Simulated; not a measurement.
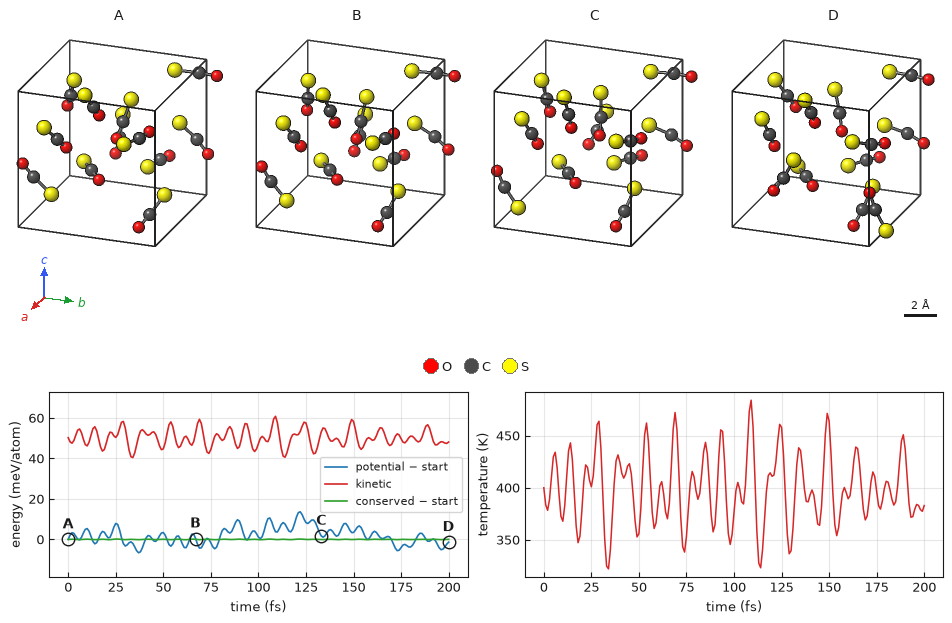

First-principles dynamics of a periodic cell with 12 OCS at 1.502 g/cm³, 200 fs long. It starts from the last geometry of an earlier run, with fresh velocities. Frames (A at 0 fs, B at 67 fs, C at 133 fs, D at 200 fs) and the history of the run. Style: ball-and-stick. Shown: the simulation cell, from a free direction. Atoms that leave the cell re-enter on the other side.

Method: DFT PBEsol, scalar-relativistic, plane waves, PAW. Run with plane-wave cutoff 420 eV; k-point mesh 1 × 1 × 1; Fermi-Dirac smearing 0.05 eV; low-accuracy preset; Nosé-Hoover thermostat (NVT); set temperature 400 K; time step 1 fs; thermostat time 3.0 fs.

> What happens in this trajectory?

The mean temperature in the second half is 400 K (standard deviation 32 K). The potential energy still changes at the end, so equilibrium isn't shown. The potential energy in the second half lies on average 3.0 meV per atom above the first frame. Root-mean-square distances from the starting positions over the second half, with the common drift of all atoms taken out: S 0.72 Å, O 0.69 Å, C 0.56 Å. The heavy atoms stay within a fraction of a molecule's size of their starting places; so short a run doesn't tell a liquid from a solid. The thermostat's time constant is so short that it disturbs the motion.

Limits of the set-up: the program's low-accuracy preset was used.

The run took 11 min on 2 threads of Intel(R) Xeon(R) Platinum 8259CL CPU @ 2.50GHz (Skylake/Cascade Lake), with other jobs on the host, peak memory 0.78 GiB.
